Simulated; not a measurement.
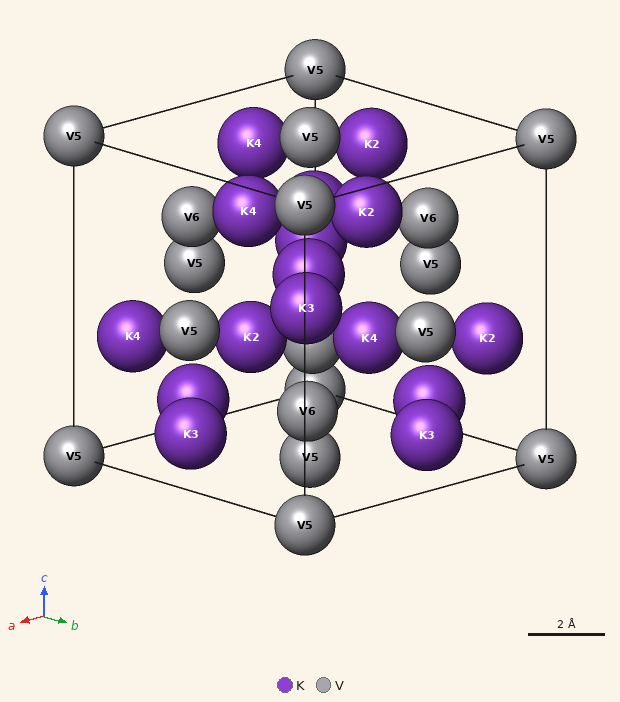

*The structure as given in the input (spheres-only view of the cell 4 times as large as that of the calculation, set on its symmetry axes, seen at an oblique angle; atoms are numbered from 1 in the order of the input).*

Geometry relaxation, with input and output: K2V (part 1 of 2)

- system: K2V (Fd-3m, 6 atoms in the cell)
- method: DFT PBE, scalar-relativistic, plane waves, PAW, spin-polarised

The structure was made by swapping elements on the sites of another compound; it need not be a known phase. It belongs to a series of runs on one base structure; here: cubic Laves (C15) type (Fd-3m, No. 227). Figures and captions count atoms from 1; the log counts them from 0 in places.

What the program printed
```
Engine: dft, x86_64-unknown-linux-gnu
Pseudopotentials: kind: paw
Pseudopotential: K, paw, valence charge 9, recommended cutoff 420 eV (normal), K.paw
Pseudopotential: V, paw, valence charge 13, recommended cutoff 420 eV (normal), V.paw
Functional definition: PBE
  parameter kappa = 0.804
  parameter beta = 0.06672455060314922
  exchange = pbe_x(kappa = kappa, mu = beta*pi^2/3)
  correlation = pbe_c(beta = beta)
Crystal: 6 atoms, lattice volume = 173.880 Å³
Basis set: ecut = 420 eV, 3479 PW (Γ), exchange–correlation on 90×90×90 points (8 copies of the dense FFT grid, shifted against one another)
Bands: 42, of which v1, the nominal top of the filled ones, is band 31 counted from 1 (30 counted from 0)
Symmetry: 48 space group operations
Space group: Fd-3m (ITA 227), of the structure as read, at distance tolerance 5.6e-5 Å
Magnetic group: BNS 227.128 (UNI 1630), of the structure as read, at distance tolerance 5.6e-5 Å
k-points: 8 of 64
Non-local potential: K, projectors of the file, l = 0: 3, l = 1: 2, l = 2: 2
Non-local potential: V, projectors of the file, l = 0: 3, l = 1: 2, l = 2: 3, l = 3: 1
PAW form: soft (Blöchl's): semilocal exchange-correlation on the pseudo side does not see the compensation charge
PAW one-centre angular grid: K, 110 points (default); XC on 64 Gauss nodes
PAW one-centre angular grid: V, 590 points (default); XC on 64 Gauss nodes
Initial density: superposition of atomic densities (chi_scale 0.1, normalization cell, long waves kept (reshape's long-wave potential 0.00 eV rms))
Starting moments: Σ|m| = 7.72 μB on 2 of 6 sites
Initial wavefunctions: pseudopotential atomic-orbital guess
Functional: x = pbe(κ = 0.804, μ = 0.2195149727645171), c = pbe(β = 0.06672455060314922)
SCF iter   1: F=—  HF=-11966.039996 eV  |F-HF|=—  |Δ(HF+E_count)|=         —  Δρ=3.54e-2 (↑2.38e-2 ↓3.54e-2)  dr2=7.44e0  dr2_m=4.12e-1  M=9.388 μB ∫|m|=9.389 μB  β_m=1.00  ethr=3.10e-3  ⟨swp⟩=7.6  Hψ=2643  notcnv=0
preconditioner: auto → Kerker (q_TF=auto, 2.297 Å⁻¹)  [metal: Δε(μ)=0.018 eV  Ē_g=11.882 eV  σ=0.100 eV  W_gap=0.10  n_scr=26 (ndim 8)  ℏωp=17.4 eV  f_vac=0.000  D(μ)=8.53/eV (n_scr^D=64)]
spin=Collinear: Kerker preconditioning applied to the charge; magnetization (m = ρ↑ − ρ↓) channel mixes plain (no charge-response kernel on spin).
SCF iter   2: F=—  HF=-11966.660866 eV  |F-HF|=—  |Δ(HF+E_count)|=   6.21e-1  Δρ=4.27e-2 (↑4.27e-2 ↓1.48e-2)  dr2=1.61e0  dr2_m=1.29e0  M=8.364 μB ∫|m|=8.389 μB  β_m=0.30  ethr=3.10e-3  ⟨swp⟩=2.9  Hψ=1325  notcnv=0  defer=50
SCF iter   3: F=—  HF=-11966.559545 eV  |F-HF|=—  |Δ(HF+E_count)|=   1.01e-1  Δρ=1.64e-2 (↑1.64e-2 ↓9.52e-3)  dr2=2.11e-1  dr2_m=2.51e-1  M=8.519 μB ∫|m|=8.546 μB  β_m=0.30  ethr=2.59e-3  ⟨swp⟩=2.1  Hψ=814  notcnv=0  defer=42
SCF iter   4: F=—  HF=-11967.108227 eV  |F-HF|=—  |Δ(HF+E_count)|=   5.49e-1  Δρ=4.71e-2 (↑4.71e-2 ↓1.16e-2)  dr2=7.96e0  dr2_m=5.72e-1  M=10.112 μB ∫|m|=10.112 μB  β_m=1.00  ethr=3.40e-4  ⟨swp⟩=3.2  Hψ=1423  notcnv=0  defer=42
SCF iter   5: F=—  HF=-11966.354651 eV  |F-HF|=—  |Δ(HF+E_count)|=   7.54e-1  Δρ=2.03e-2 (↑2.03e-2 ↓1.80e-2)  dr2=2.23e-2  dr2_m=5.83e-1  M=8.634 μB ∫|m|=8.660 μB  β_m=0.30  ethr=3.40e-4  ⟨swp⟩=2.9  Hψ=1482  notcnv=0  defer=47
SCF iter   6: F=—  HF=-11966.477404 eV  |F-HF|=—  |Δ(HF+E_count)|=   1.23e-1  Δρ=2.45e-2 (↑2.45e-2 ↓1.20e-2)  dr2=4.00e-1  dr2_m=5.27e-1  M=8.442 μB ∫|m|=8.482 μB  β_m=0.30  ethr=3.60e-5  ⟨swp⟩=2.1  Hψ=1271  notcnv=0  defer=44
SCF iter   7: F=—  HF=-11966.509152 eV  |F-HF|=—  |Δ(HF+E_count)|=   3.17e-2  Δρ=1.45e-2 (↑1.45e-2 ↓7.55e-3)  dr2=1.31e-1  dr2_m=1.93e-1  M=8.480 μB ∫|m|=8.525 μB  β_m=1.00  ethr=3.60e-5  ⟨swp⟩=2.0  Hψ=1018  notcnv=0  defer=44
SCF iter   8: F=—  HF=-11966.546169 eV  |F-HF|=—  |Δ(HF+E_count)|=   3.70e-2  Δρ=4.54e-3 (↑4.54e-3 ↓2.87e-3)  dr2=1.51e-1  dr2_m=1.31e-3  M=8.418 μB ∫|m|=8.487 μB  β_m=0.30  ethr=3.60e-5  ⟨swp⟩=2.0  Hψ=1052  notcnv=0  defer=44
SCF iter   9: F=—  HF=-11966.537281 eV  |F-HF|=—  |Δ(HF+E_count)|=   8.89e-3  Δρ=2.58e-3 (↑9.87e-4 ↓2.58e-3)  dr2=8.68e-3  dr2_m=4.69e-3  M=8.491 μB ∫|m|=8.559 μB  β_m=1.00  ethr=3.60e-5  ⟨swp⟩=2.0  Hψ=831  notcnv=0  defer=42
SCF iter  10: F=—  HF=-11966.543364 eV  |F-HF|=—  |Δ(HF+E_count)|=   6.08e-3  Δρ=5.58e-3 (↑5.58e-3 ↓6.22e-4)  dr2=7.08e-2  dr2_m=1.48e-2  M=8.606 μB ∫|m|=8.680 μB  β_m=1.00  ethr=1.40e-5  ⟨swp⟩=2.0  Hψ=1243  notcnv=0  defer=39
SCF iter  11: F=—  HF=-11966.536759 eV  |F-HF|=—  |Δ(HF+E_count)|=   6.61e-3  Δρ=1.66e-3 (↑1.10e-3 ↓1.66e-3)  dr2=1.06e-3  dr2_m=2.96e-3  M=8.506 μB ∫|m|=8.588 μB  β_m=0.30  ethr=1.40e-5  ⟨swp⟩=2.0  Hψ=780  notcnv=0  defer=37
SCF iter  12: F=—  HF=-11966.537612 eV  |F-HF|=—  |Δ(HF+E_count)|=   8.53e-4  Δρ=2.05e-3 (↑2.05e-3 ↓1.20e-3)  dr2=2.03e-3  dr2_m=4.17e-3  M=8.481 μB ∫|m|=8.564 μB  β_m=0.30  ethr=1.71e-6  ⟨swp⟩=1.5  Hψ=746  notcnv=0  defer=37
SCF iter  13: F=—  HF=-11966.538082 eV  |F-HF|=—  |Δ(HF+E_count)|=   4.71e-4  Δρ=1.29e-3 (↑1.29e-3 ↓7.63e-4)  dr2=6.89e-4  dr2_m=1.67e-3  M=8.485 μB ∫|m|=8.569 μB  β_m=0.30  ethr=1.71e-6  ⟨swp⟩=1.5  Hψ=655  notcnv=0  defer=37
SCF iter  14: F=—  HF=-11966.538515 eV  |F-HF|=—  |Δ(HF+E_count)|=   4.33e-4  Δρ=5.84e-4 (↑4.87e-4 ↓5.84e-4)  dr2=3.13e-3  dr2_m=2.17e-5  M=8.509 μB ∫|m|=8.593 μB  β_m=0.30  ethr=1.11e-6  ⟨swp⟩=2.0  Hψ=931  notcnv=0  defer=37
Mixer restart at iter 14: flushing history
spin-set hold released at iteration 14 (site moments contracting): the magnetisation degrees of freedom join the quasi-Newton model from the next iteration; the mixer history was flushed
SCF iter  15: F=—  HF=-11966.538457 eV  |F-HF|=—  |Δ(HF+E_count)|=   5.82e-5  Δρ=1.18e-3 (↑1.18e-3 ↓4.44e-4)  dr2=1.23e-3  dr2_m=1.04e-3  M=8.481 μB ∫|m|=8.566 μB  β_m=0.22  ethr=1.11e-6  ⟨swp⟩=2.0  Hψ=1106  notcnv=0  defer=37
SCF iter  16: F=—  HF=-11966.538428 eV  |F-HF|=—  |Δ(HF+E_count)|=   2.94e-5  Δρ=5.88e-4 (↑5.88e-4 ↓3.92e-4)  dr2=6.53e-5  dr2_m=3.80e-4  M=8.488 μB ∫|m|=8.574 μB  β_m=0.14  ethr=1.11e-6  ⟨swp⟩=1.6  Hψ=700  notcnv=0  defer=37
SCF iter  17: F=—  HF=-11966.538591 eV  |F-HF|=—  |Δ(HF+E_count)|=   1.63e-4  Δρ=3.20e-4 (↑2.77e-4 ↓3.20e-4)  dr2=2.65e-5  dr2_m=1.39e-4  M=8.491 μB ∫|m|=8.578 μB  β_m=0.47  ethr=1.05e-7  ⟨swp⟩=2.0  Hψ=767  notcnv=0  defer=37
SCF iter  18: F=—  HF=-11966.538709 eV  |F-HF|=—  |Δ(HF+E_count)|=   1.19e-4  Δρ=8.56e-5 (↑8.56e-5 ↓8.24e-5)  dr2=9.74e-6  dr2_m=8.02e-6  M=8.489 μB ∫|m|=8.578 μB  β_m=0.83  ethr=4.28e-8  ⟨swp⟩=2.0  Hψ=1124  notcnv=0  defer=37
SCF iter  19: F=—  HF=-11966.538732 eV  |F-HF|=—  |Δ(HF+E_count)|=   2.25e-5  Δρ=3.95e-5 (↑3.95e-5 ↓6.01e-6)  dr2=4.56e-6  dr2_m=6.22e-7  M=8.487 μB ∫|m|=8.578 μB  β_m=0.91  ethr=1.57e-8  ⟨swp⟩=2.0  Hψ=1146  notcnv=0  defer=37
SCF iter  20: F=—  HF=-11966.538732 eV  |F-HF|=—  |Δ(HF+E_count)|=   9.24e-8  Δρ=5.68e-6 (↑5.68e-6 ↓1.64e-6)  dr2=1.27e-7  dr2_m=1.30e-8  M=8.487 μB ∫|m|=8.578 μB  β_m=0.96  ethr=7.36e-9  ⟨swp⟩=1.6  Hψ=677  notcnv=0  defer=37
SCF iter  21: F=-11966.538732 eV  HF=-11966.538732 eV  |F-HF|=2.91e-11  |Δ(HF+E_count)|=   1.56e-8  Δρ=5.68e-7 (↑5.68e-7 ↓3.28e-7)  dr2=1.08e-9  dr2_m=1.63e-10  M=8.487 μB ∫|m|=8.578 μB  ethr=1.61e-10  ⟨swp⟩=7.8  Hψ=2088  notcnv=0
SCF 1 converged in 21 iterations: F = -11966.538732 eV  dr2 = 1.08e-9
  greatest PAW one-centre occupation: 0.999 electrons in one spin orbital (limit 2), on the V atom at site 5 (counted from 0), in its partial waves of l = 0
relax step   1: F+E_penalty+E_count = -11966.53873161 eV  Δ(F+E_penalty+E_count) = +0.000e0 eV  max|allowed force component| = 1.311e-17 eV/Å  Δτ_max = 0.0000 Å  P = +6.346 GPa  Ω = 173.880 Å³  (21 SCF iters, dr2 threshold 1.00e-7 eV, accepted)
Crystal: 6 atoms, lattice volume = 200.253 Å³
Basis set: ecut = 420 eV, 3839 PW (Γ), exchange–correlation on 90×90×90 points (8 copies of the dense FFT grid, shifted against one another)
Initial density: handed on by an earlier stage of this run
Starting moments: Σ|m| = 7.72 μB on 2 of 6 sites; this step starts from the density that it was given
Initial wavefunctions: those handed on with the density
iter 1 solved again at ethr=1.30e-4 eV; its pass at ethr=3.10e-3 eV (dr2=8.08e-2 eV) is discarded
SCF iter   1: F=—  HF=-11967.291307 eV  |F-HF|=—  |Δ(HF+E_count)|=         —  Δρ=4.81e-3 (↑4.81e-3 ↓4.70e-3)  dr2=7.72e-2  dr2_m=3.81e-2  M=8.663 μB ∫|m|=8.805 μB  β_m=0.30  ethr=1.30e-4  ⟨swp⟩=1.3  Hψ=3135  notcnv=0
preconditioner: auto → Kerker (q_TF=auto, 2.244 Å⁻¹)  [metal: Δε(μ)=0.027 eV  Ē_g=2.513 eV  σ=0.100 eV  W_gap=0.15  n_scr=50 (ndim 8)  ℏωp=9.8 eV  f_vac=0.000  D(μ)=11.91/eV (n_scr^D=112)]
spin=Collinear: Kerker preconditioning applied to the charge; magnetization (m = ρ↑ − ρ↓) channel mixes plain (no charge-response kernel on spin).
SCF iter   2: F=—  HF=-11967.299485 eV  |F-HF|=—  |Δ(HF+E_count)|=   8.18e-3  Δρ=5.02e-3 (↑5.02e-3 ↓3.36e-3)  dr2=4.31e-2  dr2_m=3.00e-2  M=8.684 μB ∫|m|=8.828 μB  β_m=0.65  ethr=1.25e-4  ⟨swp⟩=1.0  Hψ=672  notcnv=0
SCF iter   3: F=—  HF=-11967.310238 eV  |F-HF|=—  |Δ(HF+E_count)|=   1.08e-2  Δρ=3.81e-3 (↑3.81e-3 ↓9.21e-4)  dr2=8.84e-2  dr2_m=4.90e-3  M=8.600 μB ∫|m|=8.741 μB  β_m=0.54  ethr=6.96e-5  ⟨swp⟩=2.0  Hψ=1129  notcnv=0
SCF iter   4: F=—  HF=-11967.302541 eV  |F-HF|=—  |Δ(HF+E_count)|=   7.70e-3  Δρ=1.09e-3 (↑1.09e-3 ↓5.79e-4)  dr2=6.06e-3  dr2_m=1.01e-3  M=8.647 μB ∫|m|=8.785 μB  β_m=0.77  ethr=6.96e-5  ⟨swp⟩=2.0  Hψ=746  notcnv=0
SCF iter   5: F=—  HF=-11967.301875 eV  |F-HF|=—  |Δ(HF+E_count)|=   6.65e-4  Δρ=1.86e-4 (↑1.86e-4 ↓8.69e-5)  dr2=7.38e-5  dr2_m=2.44e-5  M=8.662 μB ∫|m|=8.786 μB  β_m=0.86  ethr=9.78e-6  ⟨swp⟩=1.9  Hψ=763  notcnv=0
SCF iter   6: F=—  HF=-11967.302061 eV  |F-HF|=—  |Δ(HF+E_count)|=   1.86e-4  Δρ=5.74e-5 (↑5.74e-5 ↓4.34e-5)  dr2=1.96e-5  dr2_m=2.27e-6  M=8.666 μB ∫|m|=8.788 μB  β_m=0.93  ethr=1.19e-7  ⟨swp⟩=2.0  Hψ=976  notcnv=0
SCF iter   7: F=—  HF=-11967.302074 eV  |F-HF|=—  |Δ(HF+E_count)|=   1.31e-5  Δρ=7.63e-5 (↑7.63e-5 ↓1.70e-5)  dr2=2.13e-5  dr2_m=2.38e-6  M=8.667 μB ∫|m|=8.788 μB  β_m=0.93  ethr=3.16e-8  ⟨swp⟩=2.0  Hψ=948  notcnv=0
SCF iter   8: F=—  HF=-11967.302074 eV  |F-HF|=—  |Δ(HF+E_count)|=   3.70e-7  Δρ=1.97e-5 (↑1.97e-5 ↓4.11e-6)  dr2=1.32e-6  dr2_m=1.63e-7  M=8.667 μB ∫|m|=8.786 μB  β_m=0.96  ethr=3.16e-8  ⟨swp⟩=2.0  Hψ=766  notcnv=0
SCF iter   9: F=-11967.302074 eV  HF=-11967.302074 eV  |F-HF|=2.97e-8  |Δ(HF+E_count)|=  9.71e-10  Δρ=3.67e-6 (↑3.67e-6 ↓1.39e-6)  dr2=6.39e-8  dr2_m=5.07e-9  M=8.667 μB ∫|m|=8.787 μB  ethr=9.68e-10  ⟨swp⟩=5.8  Hψ=2213  notcnv=0
SCF 2 converged in 9 iterations: F = -11967.302074 eV  dr2 = 6.39e-8
[... from here on the iterations of each SCF are left out, up to the last one ...]
relax step   2: F+E_penalty+E_count = -11967.30207381 eV  Δ(F+E_penalty+E_count) = -7.633e-1 eV  max|allowed force component| = 5.551e-17 eV/Å  Δτ_max = 0.0000 Å  P = +3.208 GPa  Ω = 200.253 Å³  energy of the carried Pulay correction = -1.891e-3 eV  (9 SCF iters, dr2 threshold 6.00e-7 eV, accepted)
Crystal: 6 atoms, lattice volume = 229.262 Å³
Basis set: ecut = 420 eV, 4477 PW (Γ), exchange–correlation on 90×90×90 points (8 copies of the dense FFT grid, shifted against one another)
preconditioner: auto → Kerker (q_TF=auto, 2.194 Å⁻¹)  [metal: Δε(μ)=0.011 eV  Ē_g=2.443 eV  σ=0.100 eV  W_gap=0.06  n_scr=50 (ndim 8)  ℏωp=9.2 eV  f_vac=0.000  D(μ)=13.92/eV (n_scr^D=136)]
spin=Collinear: Kerker preconditioning applied to the charge; magnetization (m = ρ↑ − ρ↓) channel mixes plain (no charge-response kernel on spin).
SCF 3 converged in 8 iterations: F = -11967.669713 eV  dr2 = 2.23e-7
relax step   3: F+E_penalty+E_count = -11967.66971258 eV  Δ(F+E_penalty+E_count) = -3.676e-1 eV  max|allowed force component| = 1.503e-17 eV/Å  Δτ_max = 0.0000 Å  P = +1.019 GPa  Ω = 229.262 Å³  energy of the carried Pulay correction = -3.688e-3 eV  (8 SCF iters, dr2 threshold 6.00e-7 eV, accepted)
Crystal: 6 atoms, lattice volume = 245.801 Å³
Basis set: ecut = 420 eV, 4909 PW (Γ), exchange–correlation on 90×90×90 points (8 copies of the dense FFT grid, shifted against one another)
preconditioner: auto → Kerker (q_TF=auto, 2.169 Å⁻¹)  [metal: Δε(μ)=0.010 eV  Ē_g=2.418 eV  σ=0.100 eV  W_gap=0.06  n_scr=50 (ndim 8)  ℏωp=8.9 eV  f_vac=0.000  D(μ)=15.06/eV (n_scr^D=168)]
spin=Collinear: Kerker preconditioning applied to the charge; magnetization (m = ρ↑ − ρ↓) channel mixes plain (no charge-response kernel on spin).
SCF 4 converged in 8 iterations: F = -11967.722716 eV  dr2 = 1.05e-7
relax step   4: F+E_penalty+E_count = -11967.72271604 eV  Δ(F+E_penalty+E_count) = -5.300e-2 eV  max|allowed force component| = 2.544e-17 eV/Å  Δτ_max = 0.0000 Å  P = +0.044 GPa  Ω = 245.801 Å³  energy of the carried Pulay correction = -4.603e-3 eV  (8 SCF iters, dr2 threshold 6.00e-7 eV, accepted)
Basis set: ecut = 420 eV, 4909 PW (Γ), exchange–correlation on 96×96×96 points (8 copies of the dense FFT grid, shifted against one another)
Initial wavefunctions: pseudopotential atomic-orbital guess (no wavefunctions were taken with the density)
eigensolver tolerance schedule: the retry pair's looser diagonalisation over-reported the residual by 19.44 of it (diagonalisation noise at 0.10 of the residual, at the tolerance the schedule requests for it); recorded, not acted on — ethr = c·dr2/N_el stays at c = 1.0e-1
preconditioner: auto → Kerker (q_TF=auto, 2.169 Å⁻¹)  [metal: Δε(μ)=0.007 eV  Ē_g=2.426 eV  σ=0.100 eV  W_gap=0.04  n_scr=50 (ndim 8)  ℏωp=8.9 eV  f_vac=0.000  D(μ)=15.07/eV (n_scr^D=168)]
spin=Collinear: Kerker preconditioning applied to the charge; magnetization (m = ρ↑ − ρ↓) channel mixes plain (no charge-response kernel on spin).
SCF 5 converged in 8 iterations: F = -11967.784200 eV  dr2 = 5.28e-10
relax step   5: F+E_penalty+E_count = -11967.78419981 eV  Δ(F+E_penalty+E_count) = -6.148e-2 eV  max|allowed force component| = 1.696e-17 eV/Å  Δτ_max = 0.0000 Å  P = +0.539 GPa  Ω = 245.801 Å³  stress off target by 5.39e-1 GPa  SCF on the basis re-selected at this cell (its energy is not comparable with the rows above)  (8 SCF iters)
basis re-selected at this cell: Δ(F+E_penalty+E_count) = -6.148e-2 eV, ΔP = +0.496 GPa vs the last step (what re-selecting the basis moved, of the pressure what is left beyond the Pulay correction that the steps carried, after the strain that the cell walked since its last selection, with what the two solves' SCF thresholds leave and, on support functions, any second-order correction that the steps lacked; it is no measure of the basis error at this ecutwfc). The dense FFT grid was sized anew with the basis: this SCF ran on 48×48×48 points, the steps before it on 45×45×45, so part of this shift can come from that change (see relax.cell in the input reference). This SCF's stress stands 5.39e-1 GPa from its target on what of the cell is left free (relax.cell.stress_tol is 4.00e-1 GPa) and its largest allowed force component is 1.70e-17 eV/Å (relax.f_tol is 4.00e-2 eV/Å): not within both, so this SCF does not close the relaxation
Crystal: 6 atoms, lattice volume = 255.758 Å³
Basis set: ecut = 420 eV, 5029 PW (Γ), exchange–correlation on 96×96×96 points (8 copies of the dense FFT grid, shifted against one another)
preconditioner: auto → Kerker (q_TF=auto, 2.154 Å⁻¹)  [metal: Δε(μ)=0.008 eV  Ē_g=2.396 eV  σ=0.100 eV  W_gap=0.05  n_scr=50 (ndim 8)  ℏωp=8.7 eV  f_vac=0.000  D(μ)=15.66/eV (n_scr^D=168)]
spin=Collinear: Kerker preconditioning applied to the charge; magnetization (m = ρ↑ − ρ↓) channel mixes plain (no charge-response kernel on spin).
SCF 6 converged in 8 iterations: F = -11967.806644 eV  dr2 = 4.13e-7
relax step   6: F+E_penalty+E_count = -11967.80664368 eV  Δ(F+E_penalty+E_count) = -2.244e-2 eV  max|allowed force component| = 1.696e-17 eV/Å  Δτ_max = 0.0000 Å  P = +0.217 GPa  Ω = 255.758 Å³  energy of the carried Pulay correction = -7.239e-4 eV  (8 SCF iters, dr2 threshold 6.00e-7 eV, accepted)
iter 1 solved again at ethr=9.41e-6 eV; its pass at ethr=3.10e-3 eV (dr2=5.83e-3 eV) is discarded
SCF iter   1: F=—  HF=-11967.807096 eV  |F-HF|=—  |Δ(HF+E_count)|=         —  Δρ=4.49e-5 (↑4.49e-5 ↓3.22e-5)  dr2=1.09e-6  dr2_m=4.65e-7  M=8.717 μB ∫|m|=8.851 μB  β_m=0.30  ethr=9.41e-6  ⟨swp⟩=2.8  Hψ=3917  notcnv=0
eigensolver tolerance schedule: the retry pair's looser diagonalisation over-reported the residual by 5324.96 of it (diagonalisation noise at an unbounded share of the residual, at the tolerance the schedule requests for it); recorded, not acted on — ethr = c·dr2/N_el stays at c = 1.0e-1
preconditioner: auto → Kerker (q_TF=auto, 2.154 Å⁻¹)  [metal: Δε(μ)=0.008 eV  Ē_g=2.399 eV  σ=0.100 eV  W_gap=0.05  n_scr=50 (ndim 8)  ℏωp=8.7 eV  f_vac=0.000  D(μ)=15.65/eV (n_scr^D=168)]
spin=Collinear: Kerker preconditioning applied to the charge; magnetization (m = ρ↑ − ρ↓) channel mixes plain (no charge-response kernel on spin).
SCF iter   2: F=—  HF=-11967.807111 eV  |F-HF|=—  |Δ(HF+E_count)|=   1.59e-5  Δρ=3.09e-5 (↑3.09e-5 ↓2.21e-5)  dr2=3.47e-7  dr2_m=2.27e-7  M=8.717 μB ∫|m|=8.851 μB  β_m=0.48  ethr=1.77e-9  ⟨swp⟩=3.4  Hψ=1464  notcnv=0
SCF iter   3: F=—  HF=-11967.807203 eV  |F-HF|=—  |Δ(HF+E_count)|=   9.16e-5  Δρ=1.44e-5 (↑1.44e-5 ↓9.69e-6)  dr2=1.30e-7  dr2_m=6.89e-8  M=8.717 μB ∫|m|=8.851 μB  β_m=0.67  ethr=5.60e-10  ⟨swp⟩=2.4  Hψ=1118  notcnv=0
SCF iter   4: F=—  HF=-11967.807223 eV  |F-HF|=—  |Δ(HF+E_count)|=   1.96e-5  Δρ=1.25e-5 (↑1.25e-5 ↓3.30e-6)  dr2=5.31e-7  dr2_m=7.90e-8  M=8.717 μB ∫|m|=8.851 μB  β_m=0.53  ethr=2.10e-10  ⟨swp⟩=2.0  Hψ=969  notcnv=0  recentre
SCF iter   5: F=—  HF=-11967.807225 eV  |F-HF|=—  |Δ(HF+E_count)|=   1.91e-6  Δρ=2.36e-6 (↑2.36e-6 ↓6.80e-7)  dr2=7.30e-9  dr2_m=3.10e-9  M=8.717 μB ∫|m|=8.851 μB  β_m=0.76  ethr=2.10e-10  ⟨swp⟩=2.7  Hψ=1156  notcnv=0
SCF iter   6: F=—  HF=-11967.807225 eV  |F-HF|=—  |Δ(HF+E_count)|=   1.52e-8  Δρ=1.89e-6 (↑1.89e-6 ↓2.12e-7)  dr2=8.77e-9  dr2_m=2.06e-9  M=8.717 μB ∫|m|=8.851 μB  β_m=0.88  ethr=6.19e-12  ⟨swp⟩=5.2  Hψ=2077  notcnv=0
SCF iter   7: F=-11967.807225 eV  HF=-11967.807225 eV  |F-HF|=3.04e-10  |Δ(HF+E_count)|=   4.96e-9  Δρ=4.44e-7 (↑4.44e-7 ↓3.80e-7)  dr2=8.30e-10  dr2_m=1.10e-10  M=8.717 μB ∫|m|=8.851 μB  ethr=6.19e-12  ⟨swp⟩=1.5  Hψ=2175  notcnv=0
SCF 7 converged in 7 iterations: F = -11967.807225 eV  dr2 = 8.30e-10
relax step   7: F+E_penalty+E_count = -11967.80722460 eV  Δ(F+E_penalty+E_count) = -5.809e-4 eV  max|allowed force component| = 2.467e-17 eV/Å  Δτ_max = 0.0000 Å  P = +0.211 GPa  Ω = 255.758 Å³  stress off target by 2.11e-1 GPa  SCF on the basis re-selected at this cell (its energy is not comparable with the rows above)  (7 SCF iters)
```

Time and hardware: the PBE cell relaxation behind this (6 atoms in its input) took 2 min of wall time on one thread of AMD EPYC 7R43 (Zen 3), with a peak memory of 0.63 GiB. Launch command: `dft run input.yaml --threads 1 --pin off --max-ram 2560MiB --backend cpu --events-out ev --progress --plain --runs-dir out`. The host was shared with other jobs. The program was a development build.
